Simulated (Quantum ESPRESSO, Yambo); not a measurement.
# A GW chain in Yambo: InS (GaSe-type monolayer), part 2 of 2

Aim: the G0W0 gap of InS (GaSe-type monolayer) on PBE, step by step.

Quantum ESPRESSO 7.5 and Yambo 5.3.0; PBE and many-body steps on it, plane waves. Known limits of the many-body steps: not at the basis limit; no spin-orbit coupling.

So far. Step 2 (Ground state): The gap is indirect, with the least direct gap 0.08 eV higher. Step 3 (Empty states on the mesh, 6×6×1 mesh, 98 bands): On this mesh the gap is 1.645 eV.

### 5. Screening and self-energy, 6×6×1 mesh, 98 bands, screening to 88.4 eV

Now the one-shot GW correction: screening in the RPA, then the self-energy of the levels asked for.

This step: G0W0 on PBE, plane waves, norm-conserving pseudopotentials.

Contents of gw1.in:

```
HF_and_locXC
gw0
dyson
ppa
em1d
rim_cut
rim_w
RandQpts= 3000000
RandGvec= 100 RL
CUTGeo= "slab z"
RandGvecW= 9 RL
EXXRLvcs= 80 Ry
VXCRLvcs= 320 Ry
Chimod= "HARTREE"
% BndsRnXp
 1 | 98 |
%
NGsBlkXp= 6.5 Ry
% LongDrXp
 1 | 1 | 0 |
%
% GbndRnge
 1 | 98 |
%
DysSolver= "n"
ExtendOut
PPAPntXp= 27.21138 eV
% QPkrange
 2 | 2 | 26 | 29 |
 1 | 1 | 26 | 29 |
%
```

Command:

```
$ OMP_NUM_THREADS=2 mpirun -n 2 yambo -F gw1.in -J gw1 -C gw1 > gw1.log
```

What it wrote:

```text
 Yambo, version 5.3.0

 [02] CORE Variables Setup
 =========================

  [... cell, symmetries and grids as in the set-up ...]

  [02.05] Energies & Occupations
  ==============================

  [X] === General ===
  [X] Electronic Temperature                        :  0.000000  0.000000 [eV K]
  [X] Bosonic    Temperature                        :  0.000000  0.000000 [eV K]
  [X] Finite Temperature mode                       : no
  [X] El. density                                   :  0.21304E+24 [cm-3]
  [X] Fermi Level                                   : -0.764624 [eV]

  [X] === Gaps and Widths ===
  [X] Conduction Band Min                           :  1.644869 [eV]
  [X] Valence Band Max                              :  0.000000 [eV]
  [X] Filled Bands                                  :  27
  [X] Empty Bands                                   :   28   98
  [X] Direct Gap                                    :  1.727941 [eV]
  [X] Direct Gap localized at k                     :  1
  [X] Indirect Gap                                  :  1.644869 [eV]
  [X] Indirect Gap between kpts                     :  2  1
  [X] Last valence band width                       :  0.898428 [eV]
  [X] 1st conduction band width                     :  1.449672 [eV]

 [03] Transferred momenta grid and indexing
 ==========================================

 IBZ Q-points                                      :   7
 BZ  Q-points                                      :   36

 K/Q-points units:
 rlu = crystal or reduced units; cc = cartesian coordinates; iku = interal k-units

 Q [1]          [rlu]:  0.000000  0.000000  0.000000
 Q [2]          [rlu]:  0.11632E-16  0.16667       0.0000
 Q [3]          [rlu]:  0.23265E-16  0.33333       0.0000
 Q [4]          [rlu]: -0.34897E-16 -0.50000       0.0000
 Q [5]          [rlu]:  0.166667  0.166667  0.000000
 Q [6]          [rlu]:  0.166667  0.333333  0.000000
 Q [7]          [rlu]:  0.333333  0.333333  0.000000

 [04] Coloumb potential Random Integration (RIM)
 ===============================================

 Performing RIM of v_slab

  [04.01] RIM initialization
  ==========================

  * Diagonal components only detected *

  8 x (sBL volume)        :  0.032226 [a.u.]
  sBZ random points       :  3000000
  Points outside the sBZ  :  24001124
  RL volume               :  0.145015 [a.u.]
  Integrated volume       :  0.145009 [a.u.]

  [04.02] RIM integrals
  =====================

  Gamma point sphere radius             :  0.038281 [a.u.]
  Points outside the sphere             :  2398760
  [Int_sBZ(q=0) 1/q^2]*(Vol_sBZ)^(-1/3) =:  7.602313
                                 should be <:  7.795600

  Summary of Coulomb integrals for non-metallic bands |Q|[au] RIM/Bare

  Q [1] 0.100000E-4 0.975206 * Q [2] 0.163033 1.057340
  Q [5] 0.282382 1.038746 * Q [3] 0.326067 1.031641
  Q [6] 0.431346 1.019502 * Q [4] 0.489100 1.015554
  Q [7] 0.564764 1.011496
  Non-periodic chartesian directions : none
  Optical renormalization            :  35.90480 [au]
  Polarizability dimension           : length

 [05] Coloumb potential CutOffslab
 =================================

 Cut directionsZ
 Slab Cutoff:Z
 Symmetry test passed : yes

 [06] Dipoles
 ============

  [06.01] Setup: observables and procedures
  =========================================

  [WARNING] [x,Vnl] slows the Dipoles computation. To neglect it rename the ns.kb_pp file

 [07] Dynamic Dielectric Matrix (PPA)
 ====================================

 [WR./gw1//ndb.pp]---------------------------------------------------------------
  Brillouin Zone Q/K grids (IBZ/BZ)                :    7   36    7   36
  RL vectors                                       :  24793 [WF]
  Coulomb cutoff potential                         : slab z
  Electronic Temperature                           :  0.000000 [K]
  Bosonic    Temperature                           :  0.000000 [K]
  PPA    diel. fun.  energies                      : Perdew, Burke & Ernzerhof(X)+Perdew, Burke & Ernzerhof(C)
  wavefunctions                                    : Perdew, Burke & Ernzerhof(X)+Perdew, Burke & Ernzerhof(C)
  Global Gauge                                     : length
  X matrix size                                    :   407
  X band range                                     :    1   98
  X e/h energy range                               : -1.000000 -1.000000 [eV]
  X Time ordering                                  : R
  X Hxc Kernel                                     : HARTREE
  X Drude frequency                                :  0.000000  0.000000
  X poles                                          :  100.0000 [o/o]
  RL vectors in the sum                            :  24793
  [r,Vnl] included                                 : yes
  Field direction                                  :  0.707107E-5  0.707107E-5   0.00000
  BZ energy Double Grid                            : no
  BZ energy DbGd points                            : 0
  BZ Q point size factor                           : -1.000000
  X Optical Averaged directions                    : none

 [08] Local Exchange-Correlation + Non-Local Fock
 ================================================

 [VXC] Plane waves :  165385
 [EXS] Plane waves :  20671

 QP @ state[ 1 ] K range:  1  2
 QP @ state[ 1 ] b range:  26  29

 [xc] Functional : Perdew, Burke & Ernzerhof(X)+Perdew, Burke & Ernzerhof(C)
 [xc] LIBXC used to calculate xc functional
  PP Number of Atomic Species                      :  2
  NLCC RL compoments                               :  165385
  PP Number of Atomic Species                      :  2
  NLCC RL compoments                               :  165385

 [xc] E_xc :  -37.45048 [Ha]
      E_xc :  -74.90095 [Ry]

  Local XC kind (lXC) : Perdew, Burke & Ernzerhof(X)+Perdew, Burke & Ernzerhof(C)
  Non-Local XC kind (nlXC) : Hartree-Fock

  Corrections @ K [1] :  [eV]
 <26|nlXC|26> = -16.45750 -0.28258E-17 <26|lXC|26> = -13.70676 -0.18882E-15
 <27|nlXC|27> = -14.28888  0.61975E-17 <27|lXC|27> = -11.98202 -0.29280E-28
 <28|nlXC|28> = -8.187953  0.36228E-19 <28|lXC|28> = -11.59681 -0.37763E-15
 <29|nlXC|29> = -6.613490 -0.32396E-18 <29|lXC|29> = -10.67723 -0.47204E-16

  Corrections @ K [2] :  [eV]
 <26|nlXC|26> = -16.35641  0.13169E-17 <26|lXC|26> = -13.51149 -0.94408E-16
 <27|nlXC|27> = -14.48452 -0.53621E-17 <27|lXC|27> = -12.20208 -0.37763E-15
 <28|nlXC|28> = -8.685407 -0.21807E-17 <28|lXC|28> = -12.40605 -0.18882E-15
 <29|nlXC|29> = -6.408485 -0.34319E-18 <29|lXC|29> = -10.64318 -0.47204E-16

 [09] Dyson equation: Newton solver
 ==================================

  [09.01] RIM-W interpolation
  ===========================

  [WARNING] RIM-W works only for 2D semiconductors with slab cutoff
  Found compatible q grid: 2D
  q_min[ 1 ]:  0.16667      0.66696E-12   0.0000     [rlu]
   0.166667  0.083333  0.000000 [iku]
  q_min[ 2 ]:  0.11632E-16  0.16667       0.0000     [rlu]
  -0.98068E-11  0.16667       0.0000     [iku]
  G-vectors :   9
  G-vectors loaded:   63
  Number of interpolated frequencies:  2

  Evaluating coefficients q = 0
  Evaluating coefficients q = 0

  [09.02] RIM-W integrals
  =======================

  8 x (sBL volume)        :  0.032226 [a.u.]
  sBZ random points       :  3000000
  Points outside the sBZ  :  24001124
  RL volume               :  0.145015 [a.u.]
  Integrated volume       :  0.145009 [a.u.]

  [09.03] RIM integrals
  =====================

  Comparison between head Wc = W - v averages: < Wc > [au] RIM-W/RIM

   < -Wc [Q = 1] > 0.256736E-1 0.263208E-4 * < -Wc [Q = 2] > 0.004159 0.003994
   < -Wc [Q = 3] > 0.770952E-3 0.757490E-3 * < -Wc [Q = 4] > 0.268804E-3 0.266137E-3
   < -Wc [Q = 5] > 0.001113 0.001091 * < -Wc [Q = 6] > 0.379669E-3 0.376271E-3
   < -Wc [Q = 7] > 0.185897E-3 0.185060E-3

  Comparison between head Wc = W - v averages: < Wc > [au] RIM-W/RIM

   < -Wc [G = 1,G`=0] > 0.256736E-1 0.263208E-4 * < -Wc [G = 2,G`=0] >-0.001914 0.000000
   < -Wc [G = 3,G`=0] >-0.001914 0.000000 * < -Wc [G = 4,G`=0] >-0.536574E-4  0.00000
   < -Wc [G = 5,G`=0] >-0.536574E-4  0.00000 * < -Wc [G = 6,G`=0] > 0.183156E-3  0.00000
   < -Wc [G = 7,G`=0] > 0.183156E-3  0.00000 * < -Wc [G = 8,G`=0] >-0.223216E-4  0.00000
   < -Wc [G = 9,G`=0] >-0.223216E-4  0.00000

 [10] G0W0 (W PPA)
 =================

 [  GW  ] Bands range     :    1   98
 [GW/PPA] G damping       :  0.100000 [eV]

 QP @ state[ 1 ] K range:  1  2
 QP @ state[ 1 ] b range:  26  29

  Sc/G bands                                       :    1   98
  Sc/G damping                                     :  0.100000 ev
  Sc bands terminator                              : no
  Sx RL components                                 :  20671

  QP @ state[ 1 ] K range                          :  1  2
  QP @ state[ 1 ] b range                          :  26  29
  GF energies kind                                 : Perdew, Burke & Ernzerhof(X)+Perdew, Burke & Ernzerhof(C)
  GF WF`s kind                                     : Perdew, Burke & Ernzerhof(X)+Perdew, Burke & Ernzerhof(C)
  Xs energies kind                                 : Perdew, Burke & Ernzerhof(X)+Perdew, Burke & Ernzerhof(C)
  Xs WF`s kind                                     : Perdew, Burke & Ernzerhof(X)+Perdew, Burke & Ernzerhof(C)

 [14] Game Over & Game summary
```

This step gave:

```
G0W0 gap on the points computed              : 3.251 eV
starting gap on the mesh                     : 1.645 eV
k of the valence top                         : 0, 0.1667, 0
k of the conduction bottom                   : 0, 0, 0
least direct G0W0 gap on the computed points : 3.356 eV
Z at the valence top                         : 0.7709
Z at the conduction bottom                   : 0.7906
```

The gap on the mesh goes from 1.64 eV to 3.25 eV, a correction of +1.61 eV.

Limits: finite bands, cutoff and mesh; no spin-orbit coupling. v1 is the top filled band, c1 the lowest empty one. The levels before and after the correction (eV, zero at the valence-band top of each column):

```csv
,conduction bottom,valence top
Kohn-Sham,1.64,0.00
G0W0,3.25,0.00
```

```csv
,level,energy (eV)
Kohn-Sham,Γ v2,-0.779
Kohn-Sham,Γ v1,-0.083
Kohn-Sham,Γ c1,1.645
Kohn-Sham,Γ c2,3.076
Kohn-Sham,(0 0.167 0) v2,-1.025
Kohn-Sham,(0 0.167 0) v1,0.000
Kohn-Sham,(0 0.167 0) c1,2.497
Kohn-Sham,(0 0.167 0) c2,3.764
G0W0,Γ v2,-0.679
G0W0,Γ v1,-0.105
G0W0,Γ c1,3.251
G0W0,Γ c2,4.705
G0W0,(0 0.167 0) v2,-0.957
G0W0,(0 0.167 0) v1,0.000
G0W0,(0 0.167 0) c1,4.245
G0W0,(0 0.167 0) c2,5.415
```

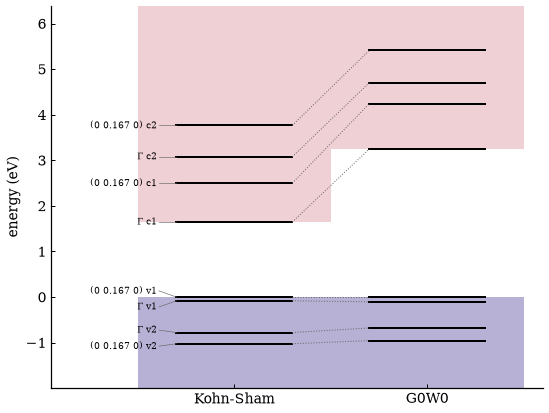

Levels before and after the correction. Shaded: valence and conduction bands.

### 6. Where the time went

Times are wall times on the hardware named with each run, good to a factor of about two.

```csv
step,time,memory (GiB)
ground state,57 s,0.88
empty states on the mesh,51 s,1.1
```

### 7. Outcome

```yaml
pbe_gap: 1.64 eV, indirect
g0w0_gap_on_the_mesh: 3.25 eV
gw_settings: 6×6×1 mesh, 98 bands, screening to 88.4 eV, Godby-Needs plasmon pole
known_limits: not at the basis limit; no spin-orbit coupling
```

In words: G0W0 moves the gap on the mesh from 1.64 eV to 3.25 eV (+1.61 eV), with Z of 0.77 and 0.79 at the edges. Only 2 of the mesh's irreducible points were corrected, so a valley elsewhere could overtake. The dearest step here is «screening and self-energy». Bands and cutoff are finite, so the gap is not at the basis limit. The miss can reach some tenths of an eV and take either sign; the mesh is an error of its own. In the G0W0 run levels were corrected at 2 k points alone, so a gap called «on the mesh» is the least over those, and an edge elsewhere would be missed. The many-body steps are scalar-relativistic: spin-orbit coupling is not in them.

[Paths, hosts, dates, memory and timing lines, banners, echoed tables and standing remarks are left out of the program output.]

[Logs are printed without paths, hosts, clocks, repeated set-up lines and the standing remarks that a program may print on its own settings, such as how far it seeks lower states.]

[Runs of the session that timed out or met a known fault of the program may be left out.]

[Hosts, paths, dates, database ids (printed as entryN), source tags and the programs' standing remarks are cut or masked in the printed files.]
